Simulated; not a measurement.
C2H6O3Si: several calculations on one system

**1. Relaxation**

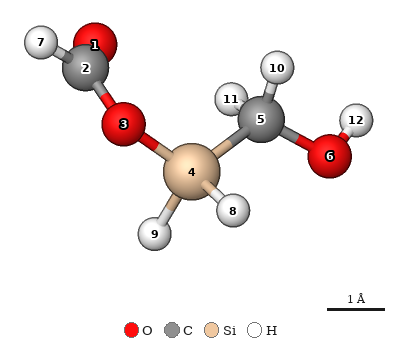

C2H6O3Si, before the relaxation. The picture is a ball-and-stick view, seen at a tilt.

The run was meant to prepare an end point of a later path (torsion) calculation, from a guessed geometry; whether the relaxed structure still is that end point isn't judged here.

Method: RKS B3LYP/STO-3G.

Input file:
```yaml
crystal:
  periodic: [false, false, false]
  atoms:
    - { symbol: O, position_ang: [0.5798, -0.1386, 2.2565] }
    - { symbol: C, position_ang: [1.1885, -0.9579, 1.6859] }
    - { symbol: O, position_ang: [1.016, -1.4047, 0.4096] }
    - { symbol: Si, position_ang: [-0.0787, -0.8742, -0.6023] }
    - { symbol: C, position_ang: [-0.4613, 0.9631, -0.5696] }
    - { symbol: O, position_ang: [-1.3026, 1.5363, -1.5789] }
    - { symbol: H, position_ang: [2.0582, -1.4847, 2.1674] }
    - { symbol: H, position_ang: [0.2847, -1.2746, -1.9784] }
    - { symbol: H, position_ang: [-1.3919, -1.615, -0.2307] }
    - { symbol: H, position_ang: [0.5021, 1.4884, -0.5926] }
    - { symbol: H, position_ang: [-0.9289, 1.2311, 0.4299] }
    - { symbol: H, position_ang: [-1.389, 2.4757, -1.363] }
basis:
  gaussian: { orbitals: STO-3G }
hamiltonian:
  xc: b3lyp
relax:
  f_tol: 0.015
  max_steps: 40
```

Run as
```bash
dft run input.yaml --threads 1 --pin off --max-ram 2048MiB --backend cpu --events-out ev --progress --plain --runs-dir out
```

> Predict the outcome.

O1 moves most after the best rigid fit: 0.53 Å. Largest moves by element: O 0.53 Å, H 0.21 Å, C 0.12 Å, Si 0.09 Å. Some distances before and after: O3–Si4 1.582 → 1.754 Å, Si4–H9 1.553 → 1.447 Å, O1–C2 1.169 → 1.256 Å, O6–H12 0.968 → 1.029 Å. Bond angles that change, for instance: C2–O3–Si4 125.2° → 110.1°, Si4–C5–O6 119.9° → 107.4°, O3–Si4–H8 109.5° → 102.4°. Among other motions, groups turn about O3–Si4 by about 20°. Over 11 accepted moves (12 points after the start) the energy falls by 135.7 kJ/mol. Largest force component: 6.5 eV/Å at the start, 0.012 eV/Å at the end. The line search rejected the trial step at point 2 of the run, counted from 0.

Step by step:

```
step  E − E(0), kJ/mol  largest force component, eV/Å      note
   0              0.00                         6.5150          
   1           -109.02                         2.4303          
   2           -107.00                         2.0162  rejected
   3           -125.24                         0.8396          
   4           -130.67                         0.5039          
   5           -133.46                         0.1886          
   6           -133.93                         0.6263          
   7           -135.11                         0.4784          
   8           -135.22                         0.3415          
   9           -135.39                         0.4580          
  10           -135.67                         0.0412          
  11           -135.68                         0.0553          
  12           -135.68                         0.0124
```

Final geometry:

```xyz
12

O     0.1798   -0.4601    2.1431
C     1.1817   -1.0350    1.6491
O     1.2958   -1.3349    0.2876
Si   -0.1545   -0.8351   -0.5635
C    -0.3946    1.0487   -0.5084
O    -1.3212    1.4092   -1.6026
H     2.0984   -1.3781    2.1991
H     0.1189   -1.2597   -1.9169
H    -1.3118   -1.5375   -0.0515
H     0.5897    1.5563   -0.6214
H    -0.7901    1.3465    0.4865
H    -1.4150    2.4245   -1.4674
```

The end point in the same view:

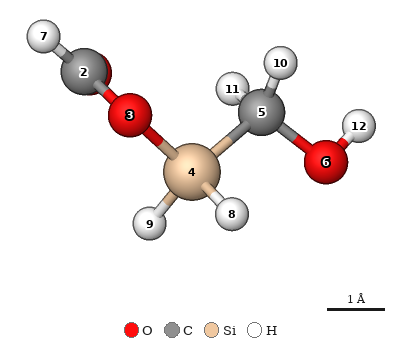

Limits of the set-up: STO-3G is a minimal basis, so the numbers are rough.

**2. Relaxation**

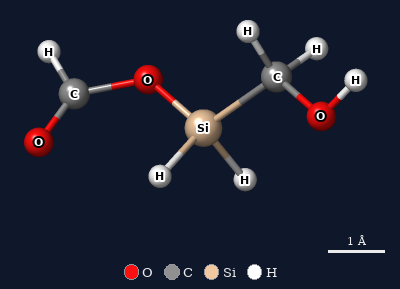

Starting structure of C$_{2}$H$_{6}$O$_{3}$Si. The picture is a ball-and-stick view, seen at a tilt.

The run was meant to prepare an end point of a later path (torsion) calculation, from a guessed geometry; whether the relaxed structure still is that end point isn't judged here.

Level of theory: RKS B3LYP/STO-3G.

The input:
```yaml
crystal:
  periodic: [false, false, false]
  atoms:
    - { symbol: O, position_ang: [0.5798, -0.1386, 2.2565] }
    - { symbol: C, position_ang: [1.1885, -0.9579, 1.6859] }
    - { symbol: O, position_ang: [1.016, -1.4047, 0.4096] }
    - { symbol: Si, position_ang: [-0.0787, -0.8742, -0.6023] }
    - { symbol: C, position_ang: [-0.88573, -2.135, -1.73465] }
    - { symbol: O, position_ang: [-2.00877, -1.75626, -2.54111] }
    - { symbol: H, position_ang: [2.0582, -1.4847, 2.1674] }
    - { symbol: H, position_ang: [-1.12614, -0.14231, 0.1415] }
    - { symbol: H, position_ang: [0.64989, 0.14991, -1.51429] }
    - { symbol: H, position_ang: [-1.19094, -2.97926, -1.10324] }
    - { symbol: H, position_ang: [-0.10566, -2.55442, -2.44531] }
    - { symbol: H, position_ang: [-2.24982, -2.53698, -3.0597] }
basis:
  gaussian: { orbitals: STO-3G }
hamiltonian:
  xc: b3lyp
relax:
  f_tol: 0.015
  max_steps: 40
```

Run as
```bash
dft run input.yaml --threads 1 --pin off --max-ram 2048MiB --backend cpu --events-out ev --progress --plain --runs-dir out
```

> Where does the relaxation end?

The atom that moves furthest after the best rigid fit is O1 (0.87 Å). Largest moves by element: O 0.87 Å, H 0.44 Å, Si 0.25 Å, C 0.20 Å. Near-neighbour distances that change, for instance: O1–Si4 3.024 → 2.716 Å, O3–Si4 1.582 → 1.756 Å, Si4–H9 1.553 → 1.447 Å, O1–C2 1.169 → 1.257 Å. Among the angles between lasting bonds that change: C2–O3–Si4 125.2° → 109.0°, O3–Si4–C5 117.3° → 102.3°, Si4–C5–O6 119.9° → 108.0°. Among other motions, groups turn about O3–Si4 by about 40°. The energy falls by 1.499 eV in 14 accepted moves (16 points after the start). The largest force component goes from 6.4 to 0.0096 eV/Å. The line search rejected the trial steps at points 9, 15 of the run, counted from 0. The forces were under the threshold at step 13 (counted from 0), but the run went on from there.

Step by step:

| step | E − E(0), eV | largest force component, eV/Å | note |
| --- | --- | --- | --- |
| 0 | 0.0000 | 6.3914 |  |
| 1 | -1.1982 | 2.3193 |  |
| 2 | -1.3545 | 0.8184 |  |
| 3 | -1.3924 | 0.5448 |  |
| 4 | -1.4143 | 0.2241 |  |
| 5 | -1.4387 | 0.1658 |  |
| 6 | -1.4490 | 1.0826 |  |
| 7 | -1.4660 | 0.5441 |  |
| 8 | -1.4943 | 0.2880 |  |
| 9 | -1.4928 | 0.3400 | rejected |
| 10 | -1.4975 | 0.0473 |  |
| 11 | -1.4981 | 0.0361 |  |
| 12 | -1.4983 | 0.0488 |  |
| 13 | -1.4985 | 0.0102 |  |
| 14 | -1.4987 | 0.0341 |  |
| 15 | -1.4985 | 0.0698 | rejected |
| 16 | -1.4987 | 0.0096 |  |

The structure at the end:

```xyz
12

O     1.0125    0.2762    1.6208
C     1.3317   -0.9366    1.5421
O     0.8164   -1.7889    0.5608
Si   -0.2872   -0.8837   -0.4625
C    -0.8611   -2.2010   -1.6994
O    -1.8258   -1.5689   -2.6238
H     2.0400   -1.4932    2.2116
H    -1.4111   -0.3817    0.2980
H     0.3996    0.1888   -1.1494
H    -1.3172   -3.0563   -1.1530
H     0.0170   -2.6145   -2.2434
H    -2.0682   -2.3547   -3.2416
```

After the run, drawn alike:

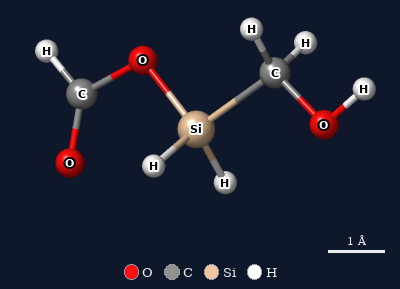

Limits of the set-up: STO-3G is a minimal basis, so the numbers are rough.

**3. Path**

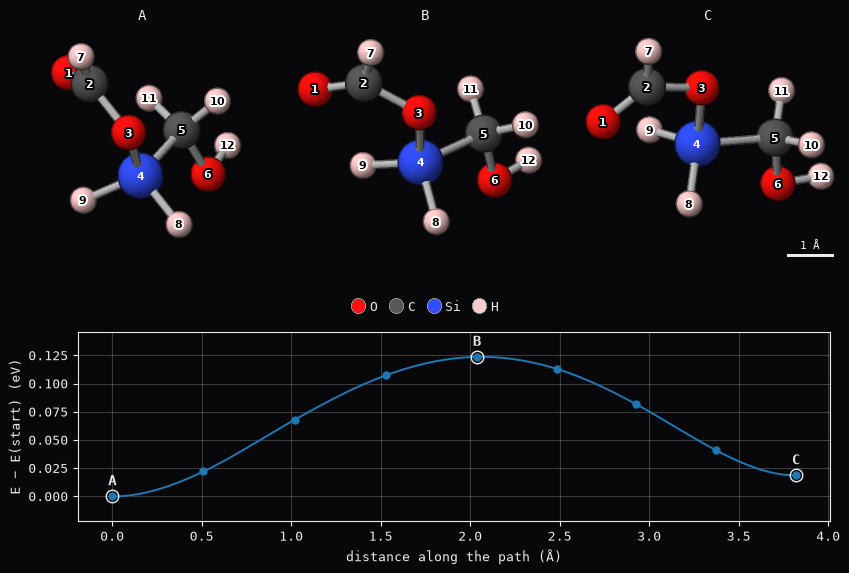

A nudged-elastic-band calculation for C2H6O3Si. Images are numbered from 0 (start) to 8 (end). Frames A to C are images 0, 4, 8. A ball-and-stick model, seen from a free direction.

Computed with an electronic-structure code, RKS B3LYP/STO-3G. Set-up: 7 movable images; climbing image; force threshold 0.05 eV/Å; iteration limit 60; starting path by image-dependent pair potential.

Describe the mechanism and the energy profile.

Answer. The motion is a rotation about the O3–Si4 bond by about 120°. No bond forms or breaks between the ends. Bond angles that change up to the highest image, for instance: C2–O3–Si4 110.1° → 116.6°, O3–Si4–C5 111.9° → 105.4°. The energy climbs by 0.124 eV to image 4 and then falls by 0.105 eV, so the end point sits at +0.019 eV. The band converged in 8 iterations, with a climbing image at the top. At the top, the vibrational analysis gives one imaginary mode (63i cm⁻¹), as a transition state must have.

Limits of the set-up: STO-3G is a minimal basis, so the numbers are rough.

The run took 2 min on 1 thread of Intel(R) Xeon(R) Platinum 8488C (Sapphire Rapids) (shared host), peak memory 0.13 GiB.
